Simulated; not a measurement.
## Molecular dynamics, with input and output: SiH$_{3}$OF (part 1 of 4)

SiH$_{3}$OF, computed with UKS PBE-D4/STO-3G.

It belongs to a series of runs on one base structure; here: dynamics from the highest image of the converged band.

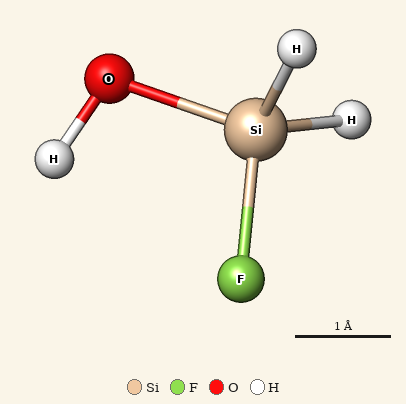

The starting structure (ball-and-stick view, seen at a tilt). Bond lengths as drawn: F–Si 1.66 Å, H–O 1.04 Å, H–Si 1.47 Å and O–Si 1.74 Å.

Input:
```yaml
crystal:
  periodic: [false, false, false]
  atoms:
    - { symbol: Si, position_ang: [-0.159044, 0.329531, 0.184068] }
    - { symbol: F, position_ang: [0.068713, 0.924496, -1.343583] }
    - { symbol: O, position_ang: [0.375534, -1.321602, 0.208565] }
    - { symbol: H, position_ang: [0.687787, -1.450415, -0.77004] }
    - { symbol: H, position_ang: [-1.577994, 0.401443, 0.559086] }
    - { symbol: H, position_ang: [0.605004, 1.116548, 1.161905] }
magnetization:
  spin_polarized: true
basis:
  gaussian: { orbitals: STO-3G }
hamiltonian:
  xc: pbe
  dispersion: d4
md:
  timestep: 0.5
  n_steps: 200
  ensemble: nve
  temperature: 300.0
  initial_velocities: maxwell_boltzmann
  seed: 4986
```

Launched with:
```bash
dft run input.yaml --threads 1 --pin off --max-ram 2048MiB --backend cpu --events-out ev --progress --plain --runs-dir out
```

The program's output:
```
Engine: dft, aarch64-unknown-linux-gnu
Functional definition: PBE
  parameter kappa = 0.804
  parameter beta = 0.06672455060314922
  exchange = pbe_x(kappa = kappa, mu = beta*pi^2/3)
  correlation = pbe_c(beta = beta)
302 factors; integrals over basis functions are off by at most 8.8e-6 eV
mean field evaluation 1: about -12519.2660 eV, gradient 1.9e1 eV
mean field evaluation 2: about -12516.2827 eV, gradient 3.0e1 eV
mean field evaluation 4: about -12521.7747 eV, gradient 1.6e0 eV
mean field evaluation 8: about -12521.7588 eV, gradient 1.8e-2 eV
mean field -12521.75883691 eV, -460.1661497036 hartree, gradient 4.2e-5 eV, S^2 0.000000; 0 other end points of the search recorded, 0 dependent functions left out
the calculation of the forces begins
reference -12521.75885203 eV, -460.1661502593 hartree; 17, 17 occupied and 5, 5 virtual orbitals, 302 factors
md step     0: t =     0.00 fs  T =   300.0 K  F+E_penalty+E_count = -12521.83273694 eV  E_kin = 0.155112 eV  conserved = -12521.67762495 eV  (21 SCF iters)
these checks for a lower state are left out or cut short: starts, cluster_reference, orbital_swaps, neighbouring_geometries, increment
302 factors; integrals over basis functions are off by at most 8.2e-6 eV
mean field evaluation 16: about -12521.7566 eV, gradient 5.3e-4 eV
mean field -12521.75658082 eV, -460.1660667937 hartree, gradient 1.6e-5 eV, S^2 0.000000; 0 other end points of the search recorded, 0 dependent functions left out
the calculation of the forces begins
reference -12521.75659592 eV, -460.1660673488 hartree; 17, 17 occupied and 5, 5 virtual orbitals, 302 factors
md step     1: t =     0.50 fs  T =   295.6 K  F+E_penalty+E_count = -12521.83043172 eV  E_kin = 0.152830 eV  conserved = -12521.67760200 eV  (21 SCF iters)
[... from here on the SCF iterations and repeated set-up lines of each step are left out, up to the last step ...]
md step     2: t =     1.00 fs  T =   283.1 K  F+E_penalty+E_count = -12521.82392898 eV  E_kin = 0.146398 eV  conserved = -12521.67753079 eV  (21 SCF iters)
md step     3: t =     1.50 fs  T =   264.8 K  F+E_penalty+E_count = -12521.81435575 eV  E_kin = 0.136931 eV  conserved = -12521.67742462 eV  (21 SCF iters)
md step     4: t =     2.00 fs  T =   243.8 K  F+E_penalty+E_count = -12521.80337672 eV  E_kin = 0.126069 eV  conserved = -12521.67730807 eV  (21 SCF iters)
md step     5: t =     2.50 fs  T =   223.6 K  F+E_penalty+E_count = -12521.79281391 eV  E_kin = 0.115604 eV  conserved = -12521.67721003 eV  (20 SCF iters)
md step     6: t =     3.00 fs  T =   207.0 K  F+E_penalty+E_count = -12521.78419731 eV  E_kin = 0.107042 eV  conserved = -12521.67715558 eV  (20 SCF iters)
md step     7: t =     3.50 fs  T =   195.8 K  F+E_penalty+E_count = -12521.77837825 eV  E_kin = 0.101221 eV  conserved = -12521.67715736 eV  (21 SCF iters)
md step     8: t =     4.00 fs  T =   189.8 K  F+E_penalty+E_count = -12521.77533414 eV  E_kin = 0.098123 eV  conserved = -12521.67721124 eV  (21 SCF iters)
md step     9: t =     4.50 fs  T =   187.5 K  F+E_penalty+E_count = -12521.77423016 eV  E_kin = 0.096932 eV  conserved = -12521.67729808 eV  (21 SCF iters)
md step    10: t =     5.00 fs  T =   186.3 K  F+E_penalty+E_count = -12521.77371196 eV  E_kin = 0.096321 eV  conserved = -12521.67739067 eV  (21 SCF iters)
md step    11: t =     5.50 fs  T =   183.5 K  F+E_penalty+E_count = -12521.77232440 eV  E_kin = 0.094862 eV  conserved = -12521.67746281 eV  (21 SCF iters)
md step    12: t =     6.00 fs  T =   176.8 K  F+E_penalty+E_count = -12521.76891963 eV  E_kin = 0.091423 eV  conserved = -12521.67749658 eV  (21 SCF iters)
md step    13: t =     6.50 fs  T =   165.3 K  F+E_penalty+E_count = -12521.76294086 eV  E_kin = 0.085455 eV  conserved = -12521.67748583 eV  (21 SCF iters)
md step    14: t =     7.00 fs  T =   149.1 K  F+E_penalty+E_count = -12521.75452652 eV  E_kin = 0.077091 eV  conserved = -12521.67743553 eV  (21 SCF iters)
md step    15: t =     7.50 fs  T =   129.7 K  F+E_penalty+E_count = -12521.74444085 eV  E_kin = 0.067082 eV  conserved = -12521.67735839 eV  (21 SCF iters)
md step    16: t =     8.00 fs  T =   109.5 K  F+E_penalty+E_count = -12521.73388015 eV  E_kin = 0.056609 eV  conserved = -12521.67727067 eV  (21 SCF iters)
md step    17: t =     8.50 fs  T =    91.0 K  F+E_penalty+E_count = -12521.72421869 eV  E_kin = 0.047030 eV  conserved = -12521.67718852 eV  (21 SCF iters)
md step    18: t =     9.00 fs  T =    76.6 K  F+E_penalty+E_count = -12521.71675137 eV  E_kin = 0.039627 eV  conserved = -12521.67712477 eV  (21 SCF iters)
md step    19: t =     9.50 fs  T =    68.4 K  F+E_penalty+E_count = -12521.71247848 eV  E_kin = 0.035388 eV  conserved = -12521.67709044 eV  (20 SCF iters)
md step    20: t =    10.00 fs  T =    67.4 K  F+E_penalty+E_count = -12521.71194520 eV  E_kin = 0.034855 eV  conserved = -12521.67708991 eV  (23 SCF iters)
md step    21: t =    10.50 fs  T =    73.6 K  F+E_penalty+E_count = -12521.71516122 eV  E_kin = 0.038038 eV  conserved = -12521.67712353 eV  (21 SCF iters)
md step    22: t =    11.00 fs  T =    85.9 K  F+E_penalty+E_count = -12521.72159459 eV  E_kin = 0.044407 eV  conserved = -12521.67718761 eV  (21 SCF iters)
md step    23: t =    11.50 fs  T =   102.4 K  F+E_penalty+E_count = -12521.73024106 eV  E_kin = 0.052969 eV  conserved = -12521.67727165 eV  (21 SCF iters)
md step    24: t =    12.00 fs  T =   120.7 K  F+E_penalty+E_count = -12521.73977625 eV  E_kin = 0.062413 eV  conserved = -12521.67736304 eV  (21 SCF iters)
md step    25: t =    12.50 fs  T =   137.9 K  F+E_penalty+E_count = -12521.74876741 eV  E_kin = 0.071322 eV  conserved = -12521.67744556 eV  (20 SCF iters)
md step    26: t =    13.00 fs  T =   151.7 K  F+E_penalty+E_count = -12521.75593247 eV  E_kin = 0.078430 eV  conserved = -12521.67750243 eV  (21 SCF iters)
md step    27: t =    13.50 fs  T =   160.3 K  F+E_penalty+E_count = -12521.76040264 eV  E_kin = 0.082883 eV  conserved = -12521.67751999 eV  (21 SCF iters)
md step    28: t =    14.00 fs  T =   163.3 K  F+E_penalty+E_count = -12521.76193238 eV  E_kin = 0.084441 eV  conserved = -12521.67749180 eV  (21 SCF iters)
md step    29: t =    14.50 fs  T =   161.6 K  F+E_penalty+E_count = -12521.76099250 eV  E_kin = 0.083570 eV  conserved = -12521.67742219 eV  (21 SCF iters)
md step    30: t =    15.00 fs  T =   157.4 K  F+E_penalty+E_count = -12521.75869489 eV  E_kin = 0.081368 eV  conserved = -12521.67732727 eV  (21 SCF iters)
md step    31: t =    15.50 fs  T =   153.4 K  F+E_penalty+E_count = -12521.75653605 eV  E_kin = 0.079304 eV  conserved = -12521.67723212 eV  (21 SCF iters)
md step    32: t =    16.00 fs  T =   152.5 K  F+E_penalty+E_count = -12521.75600551 eV  E_kin = 0.078841 eV  conserved = -12521.67716406 eV  (21 SCF iters)
md step    33: t =    16.50 fs  T =   156.7 K  F+E_penalty+E_count = -12521.75816363 eV  E_kin = 0.081020 eV  conserved = -12521.67714396 eV  (20 SCF iters)
md step    34: t =    17.00 fs  T =   166.6 K  F+E_penalty+E_count = -12521.76332149 eV  E_kin = 0.086142 eV  conserved = -12521.67717899 eV  (21 SCF iters)
md step    35: t =    17.50 fs  T =   181.2 K  F+E_penalty+E_count = -12521.77093210 eV  E_kin = 0.093672 eV  conserved = -12521.67725990 eV  (21 SCF iters)
md step    36: t =    18.00 fs  T =   198.0 K  F+E_penalty+E_count = -12521.77973247 eV  E_kin = 0.102368 eV  conserved = -12521.67736447 eV  (20 SCF iters)
md step    37: t =    18.50 fs  T =   213.9 K  F+E_penalty+E_count = -12521.78808552 eV  E_kin = 0.110620 eV  conserved = -12521.67746514 eV  (20 SCF iters)
md step    38: t =    19.00 fs  T =   226.0 K  F+E_penalty+E_count = -12521.79440703 eV  E_kin = 0.116869 eV  conserved = -12521.67753758 eV  (20 SCF iters)
md step    39: t =    19.50 fs  T =   232.1 K  F+E_penalty+E_count = -12521.79754618 eV  E_kin = 0.119979 eV  conserved = -12521.67756691 eV  (20 SCF iters)
md step    40: t =    20.00 fs  T =   231.1 K  F+E_penalty+E_count = -12521.79702276 eV  E_kin = 0.119473 eV  conserved = -12521.67754999 eV  (20 SCF iters)
md step    41: t =    20.50 fs  T =   223.6 K  F+E_penalty+E_count = -12521.79308285 eV  E_kin = 0.115589 eV  conserved = -12521.67749412 eV  (20 SCF iters)
md step    42: t =    21.00 fs  T =   211.2 K  F+E_penalty+E_count = -12521.78659111 eV  E_kin = 0.109178 eV  conserved = -12521.67741334 eV  (20 SCF iters)
md step    43: t =    21.50 fs  T =   196.3 K  F+E_penalty+E_count = -12521.77881376 eV  E_kin = 0.101489 eV  conserved = -12521.67732438 eV  (23 SCF iters)
md step    44: t =    22.00 fs  T =   181.6 K  F+E_penalty+E_count = -12521.77115538 eV  E_kin = 0.093912 eV  conserved = -12521.67724317 eV  (20 SCF iters)
md step    45: t =    22.50 fs  T =   169.7 K  F+E_penalty+E_count = -12521.76490380 eV  E_kin = 0.087722 eV  conserved = -12521.67718185 eV  (20 SCF iters)
md step    46: t =    23.00 fs  T =   162.2 K  F+E_penalty+E_count = -12521.76102498 eV  E_kin = 0.083875 eV  conserved = -12521.67715041 eV  (20 SCF iters)
md step    47: t =    23.50 fs  T =   160.3 K  F+E_penalty+E_count = -12521.76001812 eV  E_kin = 0.082866 eV  conserved = -12521.67715223 eV  (20 SCF iters)
md step    48: t =    24.00 fs  T =   163.8 K  F+E_penalty+E_count = -12521.76185336 eV  E_kin = 0.084666 eV  conserved = -12521.67718690 eV  (20 SCF iters)
md step    49: t =    24.50 fs  T =   171.6 K  F+E_penalty+E_count = -12521.76598153 eV  E_kin = 0.088733 eV  conserved = -12521.67724840 eV  (21 SCF iters)
md step    50: t =    25.00 fs  T =   182.0 K  F+E_penalty+E_count = -12521.77142396 eV  E_kin = 0.094096 eV  conserved = -12521.67732789 eV  (21 SCF iters)
md step    51: t =    25.50 fs  T =   192.5 K  F+E_penalty+E_count = -12521.77692742 eV  E_kin = 0.099516 eV  conserved = -12521.67741106 eV  (21 SCF iters)
md step    52: t =    26.00 fs  T =   200.6 K  F+E_penalty+E_count = -12521.78118492 eV  E_kin = 0.103703 eV  conserved = -12521.67748230 eV  (21 SCF iters)
md step    53: t =    26.50 fs  T =   204.2 K  F+E_penalty+E_count = -12521.78308954 eV  E_kin = 0.105564 eV  conserved = -12521.67752550 eV  (21 SCF iters)
md step    54: t =    27.00 fs  T =   202.0 K  F+E_penalty+E_count = -12521.78198741 eV  E_kin = 0.104459 eV  conserved = -12521.67752803 eV  (21 SCF iters)
md step    55: t =    27.50 fs  T =   194.2 K  F+E_penalty+E_count = -12521.77787105 eV  E_kin = 0.100386 eV  conserved = -12521.67748486 eV  (21 SCF iters)
md step    56: t =    28.00 fs  T =   181.9 K  F+E_penalty+E_count = -12521.77144999 eV  E_kin = 0.094048 eV  conserved = -12521.67740193 eV  (21 SCF iters)
md step    57: t =    28.50 fs  T =   167.8 K  F+E_penalty+E_count = -12521.76404988 eV  E_kin = 0.086753 eV  conserved = -12521.67729686 eV  (21 SCF iters)
md step    58: t =    29.00 fs  T =   155.0 K  F+E_penalty+E_count = -12521.75733209 eV  E_kin = 0.080136 eV  conserved = -12521.67719568 eV  (21 SCF iters)
md step    59: t =    29.50 fs  T =   146.5 K  F+E_penalty+E_count = -12521.75288718 eV  E_kin = 0.075761 eV  conserved = -12521.67712616 eV  (21 SCF iters)
md step    60: t =    30.00 fs  T =   144.5 K  F+E_penalty+E_count = -12521.75180944 eV  E_kin = 0.074702 eV  conserved = -12521.67710742 eV  (20 SCF iters)
md step    61: t =    30.50 fs  T =   149.4 K  F+E_penalty+E_count = -12521.75439243 eV  E_kin = 0.077247 eV  conserved = -12521.67714540 eV  (20 SCF iters)
md step    62: t =    31.00 fs  T =   160.2 K  F+E_penalty+E_count = -12521.76004251 eV  E_kin = 0.082813 eV  conserved = -12521.67722923 eV  (21 SCF iters)
md step    63: t =    31.50 fs  T =   174.3 K  F+E_penalty+E_count = -12521.76744619 eV  E_kin = 0.090111 eV  conserved = -12521.67733553 eV  (21 SCF iters)
md step    64: t =    32.00 fs  T =   188.6 K  F+E_penalty+E_count = -12521.77493036 eV  E_kin = 0.097494 eV  conserved = -12521.67743590 eV  (21 SCF iters)
md step    65: t =    32.50 fs  T =   200.0 K  F+E_penalty+E_count = -12521.78089859 eV  E_kin = 0.103392 eV  conserved = -12521.67750706 eV  (21 SCF iters)
md step    66: t =    33.00 fs  T =   206.3 K  F+E_penalty+E_count = -12521.78420712 eV  E_kin = 0.106673 eV  conserved = -12521.67753436 eV  (23 SCF iters)
md step    67: t =    33.50 fs  T =   206.7 K  F+E_penalty+E_count = -12521.78439508 eV  E_kin = 0.106880 eV  conserved = -12521.67751548 eV  (21 SCF iters)
md step    68: t =    34.00 fs  T =   201.7 K  F+E_penalty+E_count = -12521.78172843 eV  E_kin = 0.104270 eV  conserved = -12521.67745845 eV  (21 SCF iters)
md step    69: t =    34.50 fs  T =   192.8 K  F+E_penalty+E_count = -12521.77708109 eV  E_kin = 0.099703 eV  conserved = -12521.67737800 eV  (21 SCF iters)
md step    70: t =    35.00 fs  T =   182.6 K  F+E_penalty+E_count = -12521.77170744 eV  E_kin = 0.094416 eV  conserved = -12521.67729138 eV  (20 SCF iters)
md step    71: t =    35.50 fs  T =   173.6 K  F+E_penalty+E_count = -12521.76697086 eV  E_kin = 0.089756 eV  conserved = -12521.67721494 eV  (21 SCF iters)
md step    72: t =    36.00 fs  T =   168.1 K  F+E_penalty+E_count = -12521.76408335 eV  E_kin = 0.086922 eV  conserved = -12521.67716124 eV  (21 SCF iters)
md step    73: t =    36.50 fs  T =   167.8 K  F+E_penalty+E_count = -12521.76389800 eV  E_kin = 0.086759 eV  conserved = -12521.67713929 eV  (21 SCF iters)
md step    74: t =    37.00 fs  T =   173.3 K  F+E_penalty+E_count = -12521.76677136 eV  E_kin = 0.089619 eV  conserved = -12521.67715201 eV  (21 SCF iters)
md step    75: t =    37.50 fs  T =   184.3 K  F+E_penalty+E_count = -12521.77251155 eV  E_kin = 0.095314 eV  conserved = -12521.67719742 eV  (21 SCF iters)
md step    76: t =    38.00 fs  T =   199.5 K  F+E_penalty+E_count = -12521.78040903 eV  E_kin = 0.103140 eV  conserved = -12521.67726868 eV  (21 SCF iters)
md step    77: t =    38.50 fs  T =   216.6 K  F+E_penalty+E_count = -12521.78934859 eV  E_kin = 0.111994 eV  conserved = -12521.67735473 eV  (21 SCF iters)
md step    78: t =    39.00 fs  T =   233.2 K  F+E_penalty+E_count = -12521.79799216 eV  E_kin = 0.120552 eV  conserved = -12521.67743994 eV  (22 SCF iters)
md step    79: t =    39.50 fs  T =   246.6 K  F+E_penalty+E_count = -12521.80502063 eV  E_kin = 0.127513 eV  conserved = -12521.67750791 eV  (22 SCF iters)
md step    80: t =    40.00 fs  T =   255.0 K  F+E_penalty+E_count = -12521.80939703 eV  E_kin = 0.131854 eV  conserved = -12521.67754304 eV  (22 SCF iters)
md step    81: t =    40.50 fs  T =   257.4 K  F+E_penalty+E_count = -12521.81060870 eV  E_kin = 0.133074 eV  conserved = -12521.67753477 eV  (22 SCF iters)
md step    82: t =    41.00 fs  T =   254.0 K  F+E_penalty+E_count = -12521.80882592 eV  E_kin = 0.131344 eV  conserved = -12521.67748155 eV  (22 SCF iters)
md step    83: t =    41.50 fs  T =   246.6 K  F+E_penalty+E_count = -12521.80491831 eV  E_kin = 0.127525 eV  conserved = -12521.67739322 eV  (22 SCF iters)
md step    84: t =    42.00 fs  T =   237.9 K  F+E_penalty+E_count = -12521.80029440 eV  E_kin = 0.123004 eV  conserved = -12521.67729023 eV  (22 SCF iters)
md step    85: t =    42.50 fs  T =   230.9 K  F+E_penalty+E_count = -12521.79657879 eV  E_kin = 0.119380 eV  conserved = -12521.67719907 eV  (22 SCF iters)
md step    86: t =    43.00 fs  T =   228.3 K  F+E_penalty+E_count = -12521.79520013 eV  E_kin = 0.118056 eV  conserved = -12521.67714456 eV  (22 SCF iters)
md step    87: t =    43.50 fs  T =   231.8 K  F+E_penalty+E_count = -12521.79700799 eV  E_kin = 0.119866 eV  conserved = -12521.67714185 eV  (21 SCF iters)
md step    88: t =    44.00 fs  T =   241.5 K  F+E_penalty+E_count = -12521.80204031 eV  E_kin = 0.124849 eV  conserved = -12521.67719125 eV  (23 SCF iters)
md step    89: t =    44.50 fs  T =   255.8 K  F+E_penalty+E_count = -12521.80951866 eV  E_kin = 0.132240 eV  conserved = -12521.67727848 eV  (23 SCF iters)
md step    90: t =    45.00 fs  T =   272.1 K  F+E_penalty+E_count = -12521.81806998 eV  E_kin = 0.140690 eV  conserved = -12521.67737954 eV  (23 SCF iters)
md step    91: t =    45.50 fs  T =   287.5 K  F+E_penalty+E_count = -12521.82609881 eV  E_kin = 0.148630 eV  conserved = -12521.67746849 eV  (25 SCF iters)
md step    92: t =    46.00 fs  T =   299.1 K  F+E_penalty+E_count = -12521.83219151 eV  E_kin = 0.154667 eV  conserved = -12521.67752488 eV  (25 SCF iters)
md step    93: t =    46.50 fs  T =   305.4 K  F+E_penalty+E_count = -12521.83543935 eV  E_kin = 0.157901 eV  conserved = -12521.67753839 eV  (25 SCF iters)
md step    94: t =    47.00 fs  T =   305.8 K  F+E_penalty+E_count = -12521.83560781 eV  E_kin = 0.158098 eV  conserved = -12521.67750934 eV  (25 SCF iters)
md step    95: t =    47.50 fs  T =   301.1 K  F+E_penalty+E_count = -12521.83313580 eV  E_kin = 0.155689 eV  conserved = -12521.67744724 eV  (24 SCF iters)
md step    96: t =    48.00 fs  T =   293.3 K  F+E_penalty+E_count = -12521.82899185 eV  E_kin = 0.151625 eV  conserved = -12521.67736687 eV  (25 SCF iters)
md step    97: t =    48.50 fs  T =   284.6 K  F+E_penalty+E_count = -12521.82444249 eV  E_kin = 0.147158 eV  conserved = -12521.67728464 eV  (26 SCF iters)
md step    98: t =    49.00 fs  T =   277.7 K  F+E_penalty+E_count = -12521.82079122 eV  E_kin = 0.143576 eV  conserved = -12521.67721511 eV  (26 SCF iters)
md step    99: t =    49.50 fs  T =   274.6 K  F+E_penalty+E_count = -12521.81913994 eV  E_kin = 0.141970 eV  conserved = -12521.67717035 eV  (26 SCF iters)
md step   100: t =    50.00 fs  T =   276.7 K  F+E_penalty+E_count = -12521.82020267 eV  E_kin = 0.143046 eV  conserved = -12521.67715665 eV  (26 SCF iters)
md step   101: t =    50.50 fs  T =   284.4 K  F+E_penalty+E_count = -12521.82419819 eV  E_kin = 0.147023 eV  conserved = -12521.67717557 eV  (26 SCF iters)
md step   102: t =    51.00 fs  T =   297.1 K  F+E_penalty+E_count = -12521.83082407 eV  E_kin = 0.153600 eV  conserved = -12521.67722359 eV  (26 SCF iters)
md step   103: t =    51.50 fs  T =   313.4 K  F+E_penalty+E_count = -12521.83931364 eV  E_kin = 0.162021 eV  conserved = -12521.67729263 eV  (25 SCF iters)
md step   104: t =    52.00 fs  T =   331.1 K  F+E_penalty+E_count = -12521.84856761 eV  E_kin = 0.171197 eV  conserved = -12521.67737095 eV  (23 SCF iters)
md step   105: t =    52.50 fs  T =   347.9 K  F+E_penalty+E_count = -12521.85734537 eV  E_kin = 0.179901 eV  conserved = -12521.67744472 eV  (23 SCF iters)
md step   106: t =    53.00 fs  T =   361.7 K  F+E_penalty+E_count = -12521.86448968 eV  E_kin = 0.186991 eV  conserved = -12521.67749902 eV  (23 SCF iters)
md step   107: t =    53.50 fs  T =   370.6 K  F+E_penalty+E_count = -12521.86915419 eV  E_kin = 0.191632 eV  conserved = -12521.67752257 eV  (23 SCF iters)
md step   108: t =    54.00 fs  T =   374.2 K  F+E_penalty+E_count = -12521.87098315 eV  E_kin = 0.193474 eV  conserved = -12521.67750940 eV  (23 SCF iters)
md step   109: t =    54.50 fs  T =   372.8 K  F+E_penalty+E_count = -12521.87020152 eV  E_kin = 0.192740 eV  conserved = -12521.67746153 eV  (22 SCF iters)
md step   110: t =    55.00 fs  T =   367.8 K  F+E_penalty+E_count = -12521.86757832 eV  E_kin = 0.190189 eV  conserved = -12521.67738931 eV  (23 SCF iters)
```

Timing: the PBE-D4/STO-3G dynamics run behind this (6 atoms in its input) took 3.6 min of wall time on one thread of Arm Neoverse V1, with a peak memory of 0.09 GiB. The host was shared, and the program was a development build.
